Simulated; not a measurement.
# CH₅ClGaN: what the fields show

```xyz
9

Ga   -0.6979    0.0095   -0.9800
C     0.6006    0.5754    0.7490
N    -0.4500   -1.6165   -0.3748
H     0.2459   -0.6796    0.4516
Cl   -1.3021    1.7093   -2.0950
H    -0.0998    1.2865    1.1941
H     1.3596    1.1087    0.1717
H     1.1329    0.1179    1.5913
H    -0.7892   -2.5113   -0.7078
```

A transition-state structure; geometry: PBE0-D4/def2-TZVP.

Computed with RKS PBE0-D4/def2-TZVPP.

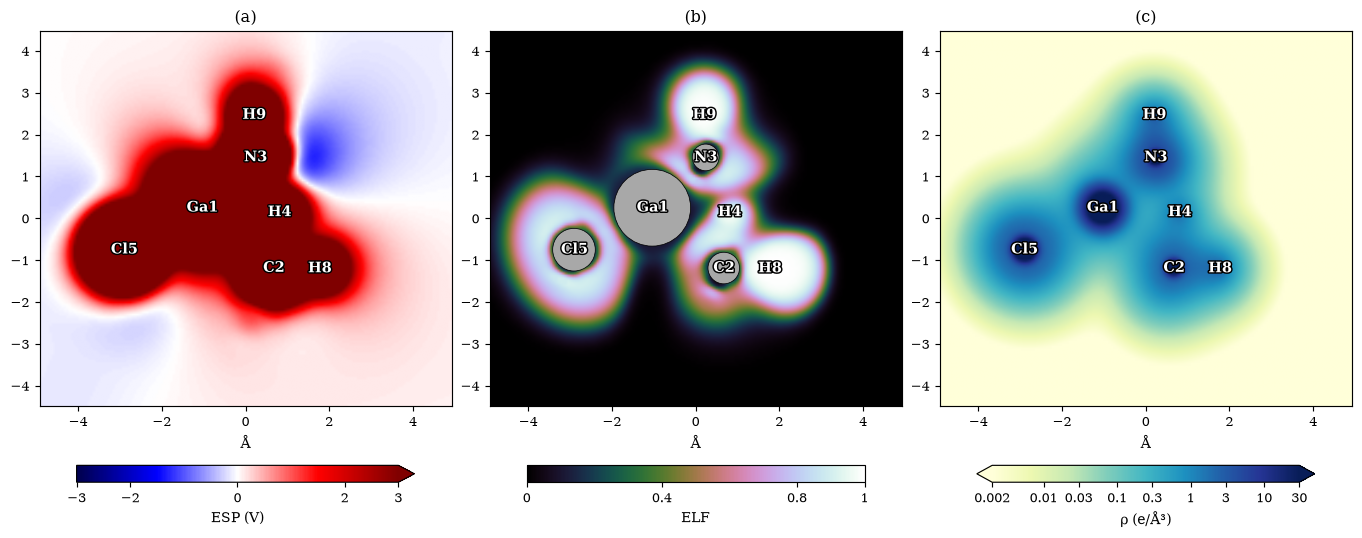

Figure 1. (a) molecular electrostatic potential; (b) electron localisation function; (c) electron density on the plane of atoms C2, Ga1 and H4. Grey discs cover the atomic cores in the ELF map.

### What does the map show?

- Atoms in the plane: Ga, C, N, H and Cl.
- Ga–N (1.75 Å): ρ at the midpoint is about 1 e/Å³; the ELF peaks at about 0.80 in the valence shell of N, 0.6 Å from its nucleus, and is about 0.30 at the midpoint.
- Ga–Cl (2.12 Å): ρ is about 0.77 e/Å³ halfway; the ELF peaks at about 0.80 in the valence shell of Cl, 0.8 Å from its nucleus, and is about 0.60 at the midpoint.
- C–Ga (2.24 Å): ρ is about 0.44 e/Å³ halfway; the ELF peaks at about 0.85 in the valence shell of C, 0.8 Å from its nucleus, and is about 0.45 at the midpoint.
- N–H (1.01 Å): ρ is about 2.9 e/Å³ halfway; the ELF climbs to about 1 towards the hydrogen, as it does in any bond to H; an ordinary covalent bond to hydrogen.
- C–H (1.10 Å): ρ at the midpoint is about 1.9 e/Å³; the ELF climbs to about 1 towards the hydrogen; a covalent bond by its length.
- The ELF also peaks beside Cl5, away from the bonds: lone-pair regions.
- In this plane, outside the dense part of the molecule, the potential is most negative (−1.3 V) near N3.

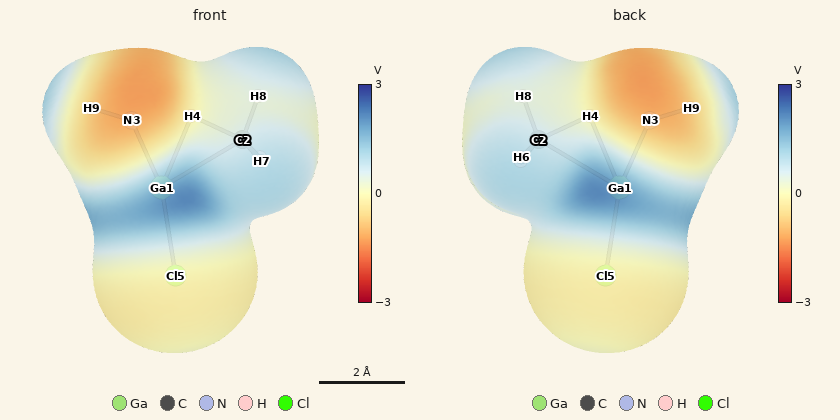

Figure 2. The molecular electrostatic potential painted on the density surface at 0.002 e/bohr³, seen from the front and from behind; the colour scale runs from red (negative) to blue (positive).

### Where is the surface potential most negative and most positive?

The most negative region (about −1.3 V) lies over N3, the most positive (about +2.1 V) over Ga1. N3 is a likely acceptor of a hydrogen bond.

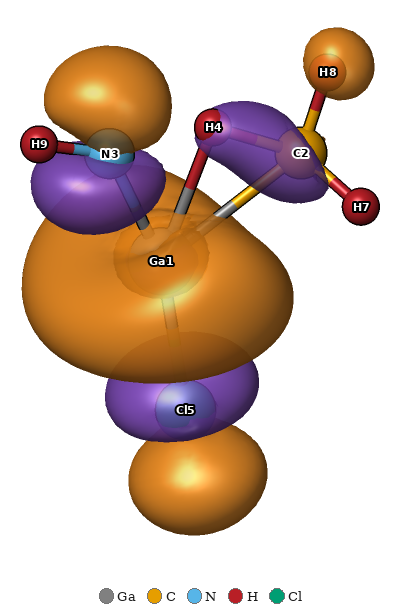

Figure 3. The LUMO at ±0.1 Å⁻³ᐟ² (orange and purple are the two phases), seen at a tilt.

### Describe this orbital and give its energy.

By Hirshfeld shares it lies mainly on Ga1 (about 45 %), Cl5 (about 25 %) and N3 (about 15 %). Its energy is −1.24 eV.

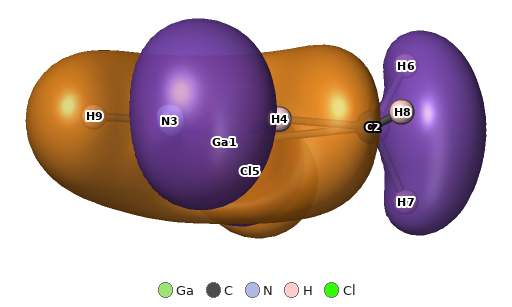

Figure 4. The HOMO−1 at ±0.08 Å⁻³ᐟ² (orange and purple are the two phases), seen from one side.

### Where does this orbital lie, and at what energy?

By Hirshfeld shares it lies mainly on N3 (about 45 %), C2 (about 15 %), Ga1 (about 15 %) and Cl5 (about 5 %). Its energy is −7.43 eV.

Time and hardware: the PBE0-D4/def2-TZVPP run behind this (9 atoms in its input) took 2.4 s of wall time on 4 threads of AMD EPYC 7B13. The command was `dft run in.yaml --threads 4 --pin off --events-out ev --progress --plain --max-ram 9574MiB`. The host was shared, so the time is rough. The program was a development build.
